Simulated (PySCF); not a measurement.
# One shape, several levels: C4H8O2 (methyl propionate)

Aim: a comparison of 6 runs (HF/STO-3G, HF/3-21G, B2PLYP/6-31G*, wB97M-V/6-31G*, wB97X/6-31G*, SCS-MP2/6-31G*) of C4H8O2 (methyl propionate). Input form: a Python script.

The results are computed with PySCF 2.14.0.

2 further runs of the same task are left out: 2 set aside as unsound or not needed.

## Step 1: The molecule

C4H8O2: 14 atoms, total charge 0, spin state singlet. SMILES: `CCC(=O)OC`. The coordinates come from a PBE0-D4/def2-TZVP relaxation. This is one conformer, not always the lowest.

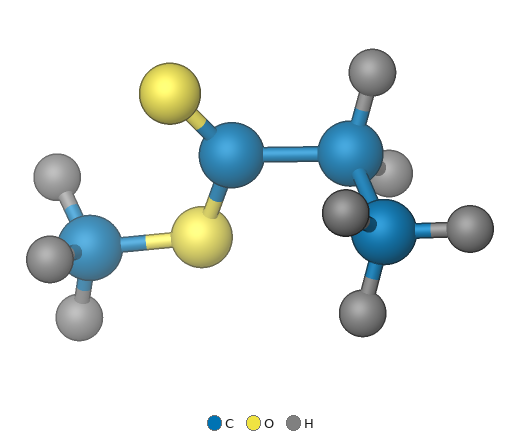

Viewed from a chosen angle; carbon blue, oxygen yellow, hydrogen grey.

## Step 2: A single-point energy at HF/STO-3G (run 1)

Input file job.py:

```python
from pyscf import gto, scf

mol = gto.Mole()
mol.atom = '''
C       -1.214090      -1.633170      -0.058440
C       -0.279250      -0.963940       0.944990
C        0.026370       0.447990       0.533810
O       -0.528030       1.430010       0.949350
O        0.986550       0.486970      -0.402400
C        1.298800       1.783760      -0.898420
H       -2.152270      -1.081120      -0.143780
H       -1.448550      -2.650380       0.259820
H       -0.754700      -1.684520      -1.047180
H        0.654630      -1.525430       1.018820
H       -0.742880      -0.921330       1.930860
H        1.655140       2.427890      -0.093300
H        0.419600       2.244500      -1.351260
H        2.078680       1.638770      -1.642860
'''
mol.basis = 'sto-3g'
mol.spin = 0
mol.max_memory = 1860
mol.verbose = 3
mol.build()

mf = scf.RHF(mol)
mf.conv_tol = 1e-10
mf.kernel()
if not mf.converged:
    mf = mf.newton().run(mf.mo_coeff, mf.mo_occ)

energy = mf.e_tot
print('E = %.10f Eh' % energy)
```

Launch:

```bash
$ OMP_NUM_THREADS=1 python job.py
```

Log:

```text
converged SCF energy = -301.965409983203
E = -301.9654099832 Eh
```

Wall time 1.1 s (1 thread of Intel Xeon at 2.70GHz, shared host); peak memory 0.1 GiB.

## Step 3: A single-point energy at HF/3-21G (run 2)

Input file run.py:

```python
from pyscf import gto, scf

system = gto.Mole()
system.atom = [
    ('C', (-1.214090, -1.633170, -0.058440)),
    ('C', (-0.279250, -0.963940, 0.944990)),
    ('C', (0.026370, 0.447990, 0.533810)),
    ('O', (-0.528030, 1.430010, 0.949350)),
    ('O', (0.986550, 0.486970, -0.402400)),
    ('C', (1.298800, 1.783760, -0.898420)),
    ('H', (-2.152270, -1.081120, -0.143780)),
    ('H', (-1.448550, -2.650380, 0.259820)),
    ('H', (-0.754700, -1.684520, -1.047180)),
    ('H', (0.654630, -1.525430, 1.018820)),
    ('H', (-0.742880, -0.921330, 1.930860)),
    ('H', (1.655140, 2.427890, -0.093300)),
    ('H', (0.419600, 2.244500, -1.351260)),
    ('H', (2.078680, 1.638770, -1.642860)),
]
system.charge = 0
system.basis = '3-21g'
system.verbose = 3
system.max_memory = 1860
system.spin = 0
system.build()

mf = scf.RHF(system)
mf.conv_tol = 1e-10
mf.kernel()
if not mf.converged:
    mf = mf.newton().run(mf.mo_coeff, mf.mo_occ)

e_final = mf.e_tot
print('E(%s) = %.9f' % ('HF', e_final))
```

Launch:

```bash
$ OMP_NUM_THREADS=1 python run.py
```

Log:

```text
converged SCF energy = -304.164863786837
E(HF) = -304.164863787
```

Wall time 1.6 s (1 thread of Intel Xeon at 2.70GHz, shared host); peak memory 0.12 GiB.

Runs 3 to 5 aren't shown in full; the table further down has their settings and results.

## Step 4: The energy at SCS-MP2/6-31G(d) (spherical functions) (run 6)

Input file calc.py:

```python
from pyscf import gto, mp

mol = gto.Mole()
mol.atom = '''
C       -1.214090      -1.633170      -0.058440
C       -0.279250      -0.963940       0.944990
C        0.026370       0.447990       0.533810
O       -0.528030       1.430010       0.949350
O        0.986550       0.486970      -0.402400
C        1.298800       1.783760      -0.898420
H       -2.152270      -1.081120      -0.143780
H       -1.448550      -2.650380       0.259820
H       -0.754700      -1.684520      -1.047180
H        0.654630      -1.525430       1.018820
H       -0.742880      -0.921330       1.930860
H        1.655140       2.427890      -0.093300
H        0.419600       2.244500      -1.351260
H        2.078680       1.638770      -1.642860
'''
mol.max_memory = 1860
mol.basis = '6-31g*'
mol.verbose = 3
mol.build()

calc0 = mol.RHF()
calc0.conv_tol = 1e-10
calc0.kernel()
if not calc0.converged:
    calc0 = calc0.newton().run(calc0.mo_coeff, calc0.mo_occ)

pt = mp.MP2(calc0, frozen=6).run()
e_tot = calc0.e_tot + 1.2 * pt.e_corr_os + pt.e_corr_ss / 3
print('E = %.10f Eh' % e_tot)
```

Launch:

```bash
$ OMP_NUM_THREADS=1 python calc.py
```

Log:

```text
converged SCF energy = -305.868147595239
E(RMP2) = -306.725878279704  E_corr = -0.85773068446512
E(SCS-RMP2) = -306.706672360512  E_corr = -0.838524765272337
E = -306.7066723605 Eh
```

It took 4.8 s on 1 thread of Intel Xeon at 2.70GHz, shared host; peak memory 0.28 GiB.

## Step 5: Overview of the runs

```tsv
run	level	frozen core orbitals	integration grid	energy (Eh)	dipole moment (D) of the reference	HOMO energy (eV)	LUMO energy (eV)	wall time
1	HF/STO-3G	–	–	-301.965410	1.08	-9.07	8.69	1.1 s
2	HF/3-21G	–	–	-304.164864	1.75	-11.67	5.14	1.6 s
3	B2PLYP/6-31G* (spherical functions)	6	5	-307.363055	1.85	-9.16	2.35	54 s
4	wB97M-V/6-31G* (spherical functions)	–	5	-307.565126	1.77	-9.94	3.09	5.2 min
5	wB97X/6-31G* (spherical functions)	–	5	-307.618757	1.80	-10.02	3.10	75 s
6	SCS-MP2/6-31G* (spherical functions)	6	–	-306.706672	1.97	-11.87	5.05	4.8 s
```

## Step 6: What came out

| quantity | value |
| --- | --- |
| run 6: total energy | -306.70667 Eh |
| run 6: dipole moment (Hartree–Fock density) | 1.97 D |
| run 6: HOMO energy (Hartree–Fock orbitals) | -11.87 eV |
| run 6: LUMO energy (Hartree–Fock orbitals) | 5.05 eV |
| run 6: HOMO–LUMO gap (Hartree–Fock orbitals) | 16.93 eV |
| run 6: correlation energy (6 core orbitals frozen) | -838.5 mEh |

In words: Over runs 1, 2, 3, 4, 5 the dipole moment (its size) runs from 1.08 D (HF/STO-3G) to 1.85 D (B2PLYP/6-31G*). The two ends differ in method and basis. A double hybrid's value is that of its SCF part. Over runs 1, 2, 3, 4, 5 the HOMO–LUMO gap runs from 11.51 eV (B2PLYP/6-31G*) to 17.77 eV (HF/STO-3G). Totals of different functionals can't be ranked against each other. In run 1 the basis is minimal, so the values are rough. All runs together took 7.4 min, the longest 5.2 min.
